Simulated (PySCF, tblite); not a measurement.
# C₄H₅N: protonation, NMR shifts, electronic excitations, part 4 of 4

tblite 0.8.0 and PySCF 2.14.0. Atoms count from 0. The steps go on from the part before.

## 26. Electronic excitations (C₄H₆N+, C1=CC[NH+]=C1): TDDFT CAM-B3LYP/def2-SVPD

Job settings and geometry (Å):

```
{"job": {"kind": "uv", "xc": "CAM-B3LYP", "basis": "def2-SVPD", "nstates": 6, "ntriplets": 0}, "charge": 1, "multiplicity": 1}
C     -0.044824    -1.100157     0.519072
C     -1.121728    -0.437283     0.022730
C     -0.672668     0.810942    -0.631701
N      0.758859     0.767271    -0.445948
C      1.108241    -0.310411     0.202839
H     -0.026185    -2.047660     1.056083
H     -2.167760    -0.744804     0.078219
H     -1.103896     1.717972    -0.167512
H      1.401744     1.483719    -0.778414
H      2.154660    -0.522447     0.440511
H     -0.930732     0.848762    -1.706915
```

With the program's defaults for keys left out, this is: TDDFT CAM-B3LYP/def2-SVPD, vertical, gas phase, core orbitals frozen in the response.

The program printed:

```text
coarse grid: 9128 points
cycle   1  E = -210.1924615371  dE =  1.203e+00  |g| = 2.738e-01  |ddm| = 5.443e+00
cycle   2  E = -210.2045499050  dE = -1.209e-02  |g| = 2.398e-01  |ddm| = 1.001e+00
cycle   3  E = -210.2181353076  dE = -1.359e-02  |g| = 5.439e-02  |ddm| = 4.494e-01
cycle   4  E = -210.2186579118  dE = -5.226e-04  |g| = 2.873e-02  |ddm| = 1.074e-01
cycle   5  E = -210.2188322241  dE = -1.743e-04  |g| = 3.498e-03  |ddm| = 4.249e-02
cycle   6  E = -210.2188357070  dE = -3.483e-06  |g| = 1.216e-03  |ddm| = 1.029e-02
final grid: 88056 points
cycle   7  E = -210.2573460811  dE = -2.390e-05  |g| = 3.718e-03  |ddm| = 6.060e-02
cycle   8  E = -210.2573462195  dE = -1.384e-07  |g| = 3.901e-03  |ddm| = 1.202e-02
cycle   9  E = -210.2573495571  dE = -3.338e-06  |g| = 5.219e-04  |ddm| = 5.235e-03
cycle  10  E = -210.2573496170  dE = -5.989e-08  |g| = 1.875e-04  |ddm| = 9.904e-04
cycle  11  E = -210.2573496250  dE = -8.077e-09  |g| = 2.834e-05  |ddm| = 3.816e-04
cycle  12  E = -210.2573496252  dE = -1.855e-10  |g| = 1.420e-05  |ddm| = 7.901e-05
converged SCF energy = -210.2573496252

Static polarisability (au): isotropic 45.789, principal 31.128 50.498 55.740

Singlet excitations
state   eV       nm        f      main configurations
  1   5.3450    232.0   0.12023   H->L 0.98
  2   7.3176    169.4   0.00007   H-2->L 0.97
  3   7.5400    164.4   0.11595   H-1->L 0.87, H->L+2 0.11
  4   7.6969    161.1   0.00291   H-3->L 0.96
  5   8.6115    144.0   0.00203   H->L+1 0.94
  6   8.7415    141.8   0.00153   H-4->L 0.92
```

Wall time 11 s (1 thread of Arm Neoverse V1, shared host); peak memory 0.67 GiB.

The orbitals next to the gap, with their largest atomic shares:

| orbital | eV | atoms |
| --- | --- | --- |
| HOMO−3 | -18.61 | C1 28 %, C0 26 %, C4 20 % |
| HOMO−2 | -17.99 | C2 23 %, C1 23 %, C0 20 % |
| HOMO−1 | -17.10 | N3 27 %, C2 22 %, C4 21 % |
| HOMO | -14.90 | C0 33 %, C1 30 %, N3 18 % |
| LUMO | -6.44 | C4 29 %, C1 23 %, N3 18 % |
| LUMO+1 | -3.16 | H8 26 %, C4 17 %, C2 14 % |
| LUMO+2 | -3.03 | C0 33 %, C4 20 %, C1 19 % |

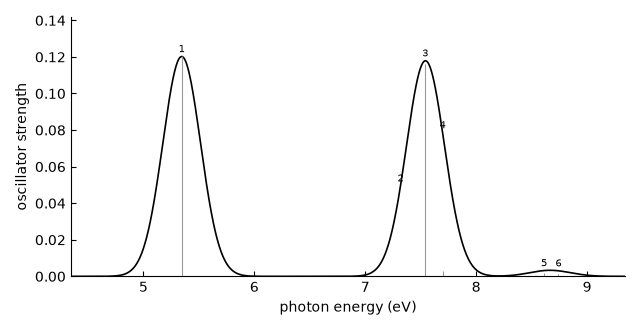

Absorption spectrum from the 6 singlet states computed; above the last one it falls off for lack of states. Lines are broadened to a width of 0.40 eV (Gaussian).

Further results of this job:

| property | computed |
| --- | --- |
| polarisability (Å³) | 6.79 |
| HOMO–LUMO gap (eV) | 8.46 |
| −ε(HOMO) (eV) | 14.90 |

## 27. NMR shifts (C4H6N+, C1=C[NH+]=CC1): GIAO PBE0/pcSseg-1

Job settings and geometry (Å):

```
{"job": {"kind": "nmr", "xc": "PBE0", "basis": "pcSseg-1", "pop": false}, "charge": 1, "multiplicity": 1}
C     -0.028013    -1.222659     0.175829
C     -1.181867    -0.307664    -0.035690
C     -0.702519     0.920521    -0.296902
N      0.711198     0.851206    -0.265161
C      1.139027    -0.345325    -0.000042
H     -0.014733    -1.707123     1.173533
H     -2.231180    -0.596026     0.014353
H     -1.198274     1.866642    -0.507447
H      1.319058     1.655210    -0.432213
H      2.201305    -0.591623     0.066317
H      0.005850    -2.072404    -0.536542
```

Level: GIAO PBE0/pcSseg-1 NMR shielding, non-relativistic, gas phase.

The program printed:

```text
coarse grid: 9128 points
cycle   1  E = -210.1764323336  dE =  1.109e+00  |g| = 3.020e-01  |ddm| = 2.915e+00
cycle   2  E = -210.1462651029  dE =  3.017e-02  |g| = 4.616e-01  |ddm| = 7.246e-01
cycle   3  E = -210.2032578446  dE = -5.699e-02  |g| = 4.279e-02  |ddm| = 4.138e-01
cycle   4  E = -210.2035594718  dE = -3.016e-04  |g| = 2.586e-02  |ddm| = 4.511e-02
cycle   5  E = -210.2037079880  dE = -1.485e-04  |g| = 4.768e-03  |ddm| = 1.884e-02
cycle   6  E = -210.2037131378  dE = -5.150e-06  |g| = 1.341e-03  |ddm| = 4.817e-03
final grid: 88056 points
cycle   7  E = -210.2307670093  dE = -2.352e-05  |g| = 5.846e-03  |ddm| = 2.223e-02
cycle   8  E = -210.2307618607  dE =  5.149e-06  |g| = 7.703e-03  |ddm| = 9.709e-03
cycle   9  E = -210.2307752489  dE = -1.339e-05  |g| = 1.444e-03  |ddm| = 5.758e-03
cycle  10  E = -210.2307757359  dE = -4.870e-07  |g| = 2.594e-04  |ddm| = 1.131e-03
cycle  11  E = -210.2307757496  dE = -1.365e-08  |g| = 5.826e-05  |ddm| = 1.756e-04
cycle  12  E = -210.2307757500  dE = -3.603e-10  |g| = 3.801e-05  |ddm| = 5.877e-05
cycle  13  E = -210.2307757503  dE = -3.839e-10  |g| = 4.649e-06  |ddm| = 3.353e-05
converged SCF energy = -210.2307757503

GIAO shielding tensors (ppm)
atom      isotropic    diamagn.    paramagn.     s11        s22        s33       span
  0 C      133.519     253.495    -119.976    111.889    143.768    144.901     33.012
  1 C       37.358     255.762    -218.404    -70.558     20.777    161.855    232.413
  2 C       43.458     251.913    -208.456    -55.992     67.618    118.746    174.738
  3 N       20.767     327.713    -306.946   -125.636     16.785    171.152    296.788
  4 C       -0.873     254.405    -255.278    -99.831    -44.259    141.472    241.303
  5 H       26.510      26.603      -0.094     21.844     24.405     33.280     11.436
  6 H       23.346      28.841      -5.495     21.506     23.713     24.820      3.313
  7 H       23.491      28.240      -4.749     20.677     23.643     26.152      5.476
  8 H       21.093      29.034      -7.942     17.004     21.105     25.169      8.165
  9 H       22.250      27.677      -5.427     20.636     21.835     24.281      3.645
 10 H       26.521      26.340       0.181     21.854     24.402     33.308     11.454
```

Wall time 6.2 s (1 thread of Arm Neoverse V1, shared host); peak memory 0.55 GiB.

The references, computed at this level on geometries of the same kind, shield at (ppm): ¹H TMS 31.27, ¹³C TMS 184.4, ¹⁵N NH3 265.7. Their shielding less the atom's gives the shift. The references are single molecules in the gas phase, so shifts against H2O, NH3, PH3, H3PO4 or CFCl3 are not on the usual liquid scales and can be off by tens of ppm. Atoms listed in one row are averaged.

```
  atoms                           environment  σ (ppm)  δ (ppm)
     C4              carbon bonded to C, N, H     -0.9    185.3
     C1               carbon bonded to 2 C, H     37.4    147.0
     C2              carbon bonded to C, N, H     43.5    141.0
     C0             carbon bonded to 2 C, 2 H    133.5     50.9
     H8  hydrogen on a nitrogen bonded to 2 C    21.09    10.17
     H9   hydrogen on a carbon bonded to C, N    22.25     9.02
     H6    hydrogen on a carbon bonded to 2 C    23.35     7.92
     H7   hydrogen on a carbon bonded to C, N    23.49     7.78
H5, H10    hydrogen on a carbon bonded to 2 C    26.52     4.75
     N3             nitrogen bonded to 2 C, H     20.8    244.9
```

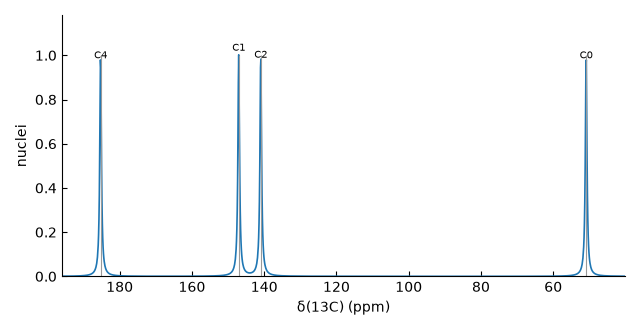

¹³C lines at the computed shifts, without couplings. Lines are broadened to a width of 0.54 ppm (Lorentzian).

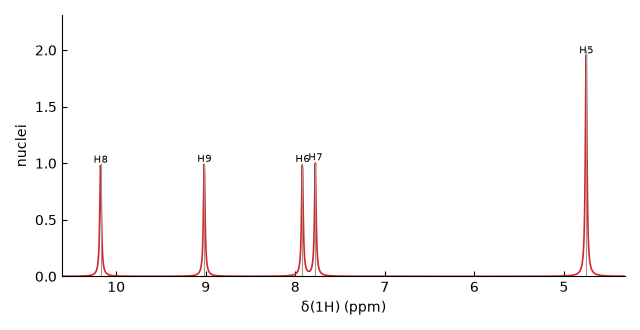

¹H lines at the computed shifts, without couplings. Lines are broadened to a width of 0.02 ppm (Lorentzian).

Ring of atoms C0, C1, C2, N3, C4: NICS(0) -5.1, NICS(1) -6.5, NICS(1)zz -15.9 ppm (means of both faces).

## 28. Electronic excitations (C4H6N+, C1=C[NH+]=CC1): TDDFT CAM-B3LYP/def2-SVPD

The job, as its differences from that of step 27:

```diff
@@ -1,2 +1,2 @@
-{"job": {"kind": "nmr", "xc": "PBE0", "basis": "pcSseg-1", "pop": false}, "charge": 1, "multiplicity": 1}
+{"job": {"kind": "uv", "xc": "CAM-B3LYP", "basis": "def2-SVPD", "nstates": 6, "ntriplets": 0}, "charge": 1, "multiplicity": 1}
 C     -0.028013    -1.222659     0.175829
```

Level: TDDFT CAM-B3LYP/def2-SVPD, vertical, gas phase, core orbitals frozen in the response.

The program printed:

```text
coarse grid: 9128 points
cycle   1  E = -210.1753234546  dE =  1.234e+00  |g| = 3.216e-01  |ddm| = 5.591e+00
cycle   2  E = -210.1818334982  dE = -6.510e-03  |g| = 3.335e-01  |ddm| = 1.186e+00
cycle   3  E = -210.2095426193  dE = -2.771e-02  |g| = 4.498e-02  |ddm| = 5.671e-01
cycle   4  E = -210.2099542991  dE = -4.117e-04  |g| = 2.508e-02  |ddm| = 1.309e-01
cycle   5  E = -210.2101011088  dE = -1.468e-04  |g| = 5.368e-03  |ddm| = 3.819e-02
cycle   6  E = -210.2101085300  dE = -7.421e-06  |g| = 2.043e-03  |ddm| = 1.334e-02
final grid: 88056 points
cycle   7  E = -210.2485114198  dE = -2.440e-05  |g| = 4.972e-03  |ddm| = 6.339e-02
cycle   8  E = -210.2485094285  dE =  1.991e-06  |g| = 6.048e-03  |ddm| = 1.595e-02
cycle   9  E = -210.2485171194  dE = -7.691e-06  |g| = 6.124e-04  |ddm| = 7.302e-03
cycle  10  E = -210.2485172073  dE = -8.786e-08  |g| = 1.809e-04  |ddm| = 1.115e-03
cycle  11  E = -210.2485172147  dE = -7.397e-09  |g| = 6.062e-05  |ddm| = 4.085e-04
cycle  12  E = -210.2485172156  dE = -9.276e-10  |g| = 1.810e-05  |ddm| = 1.027e-04
converged SCF energy = -210.2485172156

Static polarisability (au): isotropic 45.739, principal 31.339 51.622 54.255

Singlet excitations
state   eV       nm        f      main configurations
  1   4.8924    253.4   0.08047   H->L 0.99
  2   7.5205    164.9   0.00031   H-2->L 0.82, H-3->L 0.12
  3   7.5642    163.9   0.02464   H->L+1 0.70, H-1->L 0.28
  4   7.9299    156.4   0.00078   H->L+2 0.96
  5   8.0507    154.0   0.00392   H-3->L 0.75, H-2->L 0.15
  6   8.7495    141.7   0.51351   H-1->L 0.68, H->L+1 0.26
```

Wall time 11 s (1 thread of Arm Neoverse V1, shared host); peak memory 0.66 GiB.

Frontier orbitals and where they lie:

| orbital | eV | atoms |
| --- | --- | --- |
| HOMO−3 | -18.52 | C0 23 %, C1 19 %, C4 19 % |
| HOMO−2 | -17.96 | C1 30 %, C0 28 %, C2 14 % |
| HOMO−1 | -17.86 | N3 32 %, C0 27 %, H10 10 % |
| HOMO | -14.28 | C1 33 %, C2 32 %, C4 13 % |
| LUMO | -6.22 | C4 36 %, N3 24 %, C1 10 % |
| LUMO+1 | -3.47 | C2 33 %, C1 27 %, N3 12 % |
| LUMO+2 | -3.23 | H8 28 %, C4 22 %, N3 12 % |

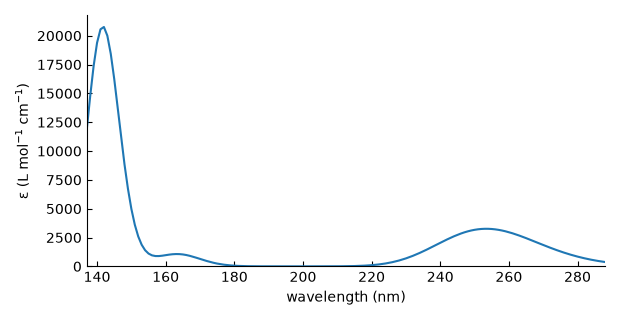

Absorption spectrum: each of the 6 states is a Gaussian band of 0.4 eV half-width at 1/e. Beyond the last state computed it falls off for lack of states.

Further results of this job:

| property | computed |
| --- | --- |
| polarisability (Å³) | 6.78 |
| HOMO–LUMO gap (eV) | 8.05 |
| −ε(HOMO) (eV) | 14.28 |

## 29. Spectra of the species

Job settings and geometry (Å):

```
{"job": {"kind": "pa", "geom": {"xc": "PBE0", "basis": "def2-SVP", "d3": "d3bj", "grid": 1}, "hess": 1, "level": {"xc": "wB97X", "basis": "def2-TZVP", "d3": "d3bj"}, "spectra": true}, "charge": 0, "multiplicity": 1}
C     -0.008952    -1.115805     0.421495
C     -1.144326    -0.320668     0.105080
C     -0.677899     0.893774    -0.352735
N      0.687362     0.853733    -0.321544
C      1.110118    -0.358516     0.145608
H     -0.009925    -2.132282     0.810047
H     -2.190123    -0.605439     0.201971
H     -1.210877     1.777502    -0.696506
H      1.294962     1.609150    -0.603471
H      2.168380    -0.589163     0.246124
```

The program printed:

```text
nmr c1cc[nH]c1 +0: GIAO PBE0/pcSseg-1 NMR shielding, non-relativistic, gas phase
uv c1cc[nH]c1 +0: TDDFT CAM-B3LYP/def2-SVPD, vertical, gas phase, core orbitals frozen in the response
nmr C1=CC[NH+]=C1 +1: GIAO PBE0/pcSseg-1 NMR shielding, non-relativistic, gas phase
uv C1=CC[NH+]=C1 +1: TDDFT CAM-B3LYP/def2-SVPD, vertical, gas phase, core orbitals frozen in the response
nmr C1=C[NH+]=CC1 +1: GIAO PBE0/pcSseg-1 NMR shielding, non-relativistic, gas phase
uv C1=C[NH+]=CC1 +1: TDDFT CAM-B3LYP/def2-SVPD, vertical, gas phase, core orbitals frozen in the response
```

Run time: 49 s. Hardware: 1 thread of Arm Neoverse V1, shared host; peak memory 0.66 GiB.

This step only lists the spectra that were run on the species above.

## 30. What came out

The summary covers parts 1 to 4.

```
                                                               quantity                        value
                              strongest single infrared mode (GFN2-xTB)         3167 cm⁻¹, 69 km/mol
                                           zero-point energy (GFN2-xTB)                50.6 kcal/mol
                                                            point group                          C2v
                                   rotational constants (main isotopes)         9.19, 9.02, 4.55 GHz
                     proton affinity (−ΔH), C2 (wB97X-D3(BJ)/def2-TZVP)                 889.1 kJ/mol
                     proton affinity (−ΔH), C0 (wB97X-D3(BJ)/def2-TZVP)                 867.9 kJ/mol
                     proton affinity (−ΔH), N3 (wB97X-D3(BJ)/def2-TZVP)                 803.4 kJ/mol
¹³C shifts against TMS (PBE0/pcSseg-1, means over atoms taken as alike)             119.6, 113.9 ppm
 ¹H shifts against TMS (PBE0/pcSseg-1, means over atoms taken as alike)         7.36, 6.66, 6.38 ppm
                                 ¹⁵N shifts against NH3 (PBE0/pcSseg-1)                    171.0 ppm
                                   lowest singlet (CAM-B3LYP/def2-SVPD)  5.86 eV (212 nm), f = 0.000
                               brightest single state of those computed  state 2, 6.52 eV, f = 0.163
```

**Reading.** All 24 modes are real, so the xTB geometry is a minimum. The strongest single mode, at 3167 cm⁻¹, is spread over several atoms, H5, H6, H9, H7 among them. GFN2-xTB is a fitted tight-binding method: band positions and strengths are rough. Its intensities can rank the bands wrongly. Over 2 steps the energy fell by 0.037 eV; of the close pairs, C1–H6 changed most, 1.072 to 1.088 Å (PBE0/def2-SVP). At wB97X-D3(BJ)/def2-TZVP the proton affinity (−ΔH) runs from 803.4 kJ/mol (N3) to 889.1 kJ/mol (C2). NICS(1)zz of -32 ppm above the planar ring from C0 marks a diatropic (aromatic) ring current. The first singlet state (HOMO→LUMO 0.98) lies at 5.86 eV and is dark; of the 6 states computed, the strongest absorption comes from state 2 at 6.52 eV.
